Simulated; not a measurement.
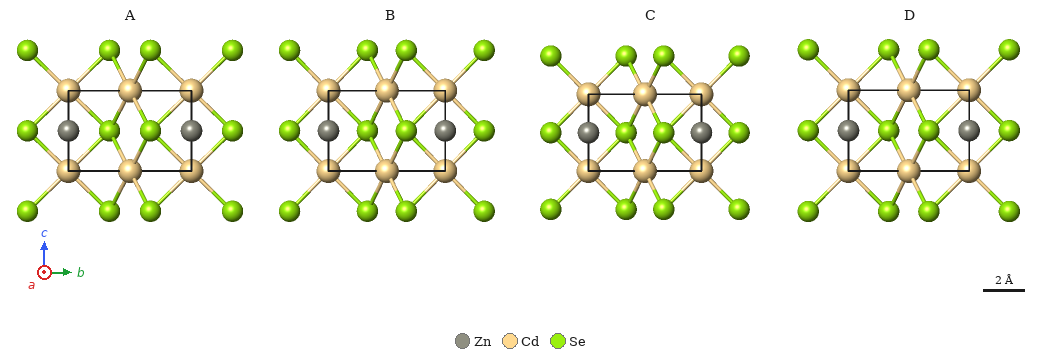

4 geometries from one relaxation of solid ZnCd3Se2 (a generated structure, set up in P6/mmm) (coarse preliminary run), in shuffled order. A ball-and-stick model of the cell of the calculation, seen along the a axis.

Level of theory: DFT PBE, scalar-relativistic, plane waves, PAW. Settings: plane-wave cutoff 420 eV; k-point mesh 3 × 3 × 4; occupations gaussian; smearing width 0.1 eV; no spin polarisation; cell and atoms relaxed; force threshold 0.04 eV/Å; at most 70 steps.

Q: Put them in the order of the run, from the start to the converged end.

A: C, B, D, A. They are steps 0, 1, 2, 4, at +166 meV per atom, +33.3 meV per atom, +5.4 meV per atom relative to the last. Over 3 accepted moves (4 points after the start) the energy falls by 166 meV per atom. All forces vanish by symmetry, so only the cell relaxes. The pressure goes from 11.94 to 0.18 GPa. At 1 point the geometry stayed and the basis and grid were re-selected for the new cell (energy shift of 1.4 meV per atom at most each time). The atoms keep their places relative to the cell (all moves are under 0.005 Å). The drawn cell changes as follows: a = b 6.485 → 7.063 Å (+8.9 %), c 3.812 → 3.998 Å (+4.9 %); the volume changes by +24.4 %. Among the contacts that change: Cd–Se 2.672 → 2.855 Å. Among the angles between lasting bonds that change: Se–Cd–Se 91.0° → 88.9°, Cd–Se–Cd 91.0° → 88.9°, Se–Cd–Se 89.0° → 91.1°. The space group stays P6/mmm (No. 191). The run took 33 s on 1 thread of Arm Neoverse V1 (shared host), peak memory 0.46 GiB.

Limits of the set-up: the k-point mesh may be coarse for a cell with partly filled bands.
